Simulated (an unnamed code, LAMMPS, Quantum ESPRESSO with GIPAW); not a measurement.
# From local structure to NMR parameters in Si4Ga2K6Na6O17

The model is a gallosilicate glass of 35 atoms, Si4Ga2K6Na6O17, relaxed by DFT.

```xyz
35
Lattice="7.3563 -0.2041 0.2410 -0.2041 8.5830 0.9539 0.2410 0.9539 9.3417" Properties=species:S:1:pos:R:3 pbc="T T T"
Si    6.0028    7.2029    7.6483
Si    7.2907    4.1733    8.1914
Si    0.0688    9.1362    5.1424
Si    3.7019    4.5003    3.7303
Ga    2.0288    2.6437    6.0505
Ga    2.0763    7.3637    2.8810
K     2.0584    6.6773    6.4178
K     6.1725    0.9561    1.1500
K     5.1903    1.5377    6.1783
K     3.2987    3.0927    9.3074
K     0.2471    4.4395    4.0539
K     5.9590    5.1160    1.4007
Na    4.9787    4.7114    6.3413
Na    3.6086    8.6281    9.6565
Na    4.8087    7.3235    4.3703
Na    0.8365    0.3160    7.9885
Na    2.0457    5.6426   10.5058
Na    3.1118    1.5529    3.1865
O     3.4703    3.6958    2.3211
O     7.1677    8.1516    6.8618
O     3.4329    3.4706    5.0533
O     0.4321    3.2911    0.0507
O     1.0772    1.9531    4.5707
O     2.6729    1.4928    7.2714
O     1.1926    6.8028    1.3842
O     6.9007    5.8166    7.9502
O     5.7109    7.9943    9.0339
O     1.1284    8.1936    4.3178
O     2.6063    5.7643    3.8740
O     5.2139    5.0685    3.9512
O     6.0238    9.2456    4.6742
O     0.9960    4.1022    6.6803
O     4.7012    6.9061    6.7467
O     5.9029    3.3405    8.0330
O     3.4959    8.4892    2.5606
```

Atoms are numbered through the whole cell, in this order.

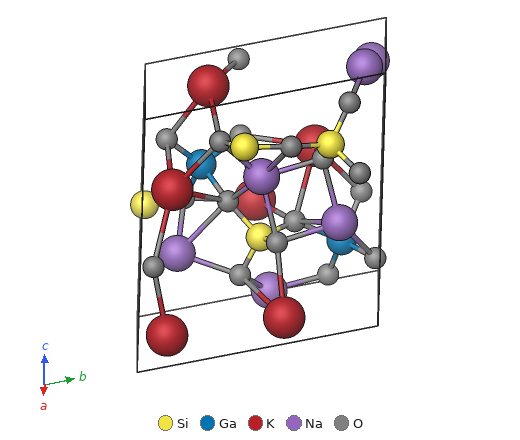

The relaxed model (silicon yellow, gallium blue, potassium red, sodium purple, oxygen grey). Bonds to atoms that aren't drawn are left out.

```csv
atom,surroundings,further,mean bond (Å),bridge angle (°)
Si1,Q2,next 2 Si,1.652,150
Si2,Q2,"next 1 Ga, 1 Si",1.659,148
Si3,Q3,"next 2 Ga, 1 Si",1.648,146
Si4,Q2,next 2 Ga,1.662,140
K7,K[6],-,2.782,-
K8,K[4],-,2.753,-
K9,K[7],-,2.889,-
K10,K[5],-,2.828,-
K11,K[4],-,2.672,-
K12,K[6],-,2.853,-
Na13,Na[5],-,2.429,-
Na14,Na[4],-,2.396,-
Na15,Na[5],-,2.461,-
Na16,Na[4],-,2.367,-
Na17,Na[3],-,2.241,-
Na18,Na[5],-,2.505,-
```

Q: Estimate the NMR parameters of these atoms (PBE; GIPAW shieldings, PAW field gradients).

To turn shieldings into shifts, lines fitted to measured solids are used. 29Si: δ = (307.6 − σ) / 1.246, zero at TMS, fitted to 11 measured sites in Al2Si2O5(OH)4, Al2SiO5, BaSiO3, Li2Si2O5, LiAlSi2O6, Mg3Si4O10(OH)2, Na2Si2O5, SiO2 and SrLi2SiO4 and others, with a scatter of 1.4 ppm (standard error over the points kept); 23Na: δ = (558.5 − σ) / 1.367, zero at aqueous Na+, fitted to 5 measured sites in Na2S, Na2Si2O5, NaCl, NaF and NaOH, with a scatter of 2.9 ppm (standard error over the points kept). Those crystals were relaxed in atoms and cell by the unnamed code on the PAW set used for this model (soft_1). The σ that goes into the lines is σ_iso plus the shape term of a spherical sample, 6.6 ppm here. The silicon line rests on four-coordinate oxides alone.

σ_iso holds no macroscopic shape term. C_Q is for 39K and 23Na.

```csv
atom,σ_iso (ppm),span (ppm),δ_iso (ppm),C_Q (MHz),η_Q
Si1,401.5,138.3,-80.7,-,-
Si2,397.0,130.9,-77.1,-,-
Si3,403.2,121.2,-82.0,-,-
Si4,388.4,84.5,-70.2,-,-
K7,1172.6,48.8,-,-2.75,0.47
K8,1173.3,92.0,-,6.45,0.76
K9,1133.8,64.9,-,-3.07,0.72
K10,1158.4,32.7,-,3.12,0.94
K11,1151.0,109.6,-,5.45,0.98
K12,1146.2,95.8,-,-5.03,0.42
Na13,519.4,38.1,23.7,5.64,0.14
Na14,519.2,49.9,23.9,4.65,0.55
Na15,527.8,32.6,17.6,4.89,0.76
Na16,520.9,54.8,22.6,7.20,0.28
Na17,511.1,63.9,29.8,8.74,0.16
Na18,535.6,38.6,11.9,5.17,0.70
```

The 39K classes overlap, and bond length explains only part of their spread (correlation with the shift (read from the shieldings) +0.48 over 6 atoms). The mean 29Si shift falls with the number of bridging anions, by 6 ppm per bridge from Q2 to Q3, the order on which Qn assignments rest, though the sites also differ in their next neighbours, which move the shift too. The 23Na shift falls as the mean bond lengthens (correlation -0.91 over 6 atoms). The shares of structural units belong to this one small cell, cooled at 50 K/ps, and are not those of a real glass; strain and the lack of motion tend to raise C_Q of tetrahedral and modifier sites. The swapped cations sit on sites inherited from the quenched model, so the network has not adjusted to them beyond a local relaxation. The response used a single k-point, (¼, ¼, ¼). In tests on three oxide cells of about 25 atoms that left errors of 1 to 3.5 ppm on Si and Al, under 1 ppm on B, Li and H and 5 to 12 ppm on O (r.m.s., against a shifted 2×2×2 mesh); other nuclei were not tested. Spans missed by up to 10 ppm on Si and Al and by tens of ppm on O, so none are given for anions.

Measured cost of this study's runs, whether or not they are used above (PBE, K6Na6Ga2Si4O17, 35 atoms), on shared hosts:

| program | run | k-mesh | cutoff | hardware | wall time |
| --- | --- | --- | --- | --- | --- |
| unnamed code | SCF and fields at the nuclei | 2×2×2 | 420 eV | 4 threads of Arm Neoverse V1 | 30 s |

Each time is that of one step. Some steps read the files of earlier runs, which need not all be listed here.

[Logs are printed without paths, hosts, clocks, repeated set-up lines and the standing remarks that a program may print on its own settings, such as how far it seeks lower states.]

[Hosts, paths, dates, database ids (printed as entryN), source tags and the programs' standing remarks are cut or masked in the printed files.]

[Where a shifted k mesh is named, it is that of the shielding runs; field gradients and relaxations by the unnamed code can have run on the unshifted mesh.]

[This study's Quantum ESPRESSO runs used a patched development version (8.0dev).]
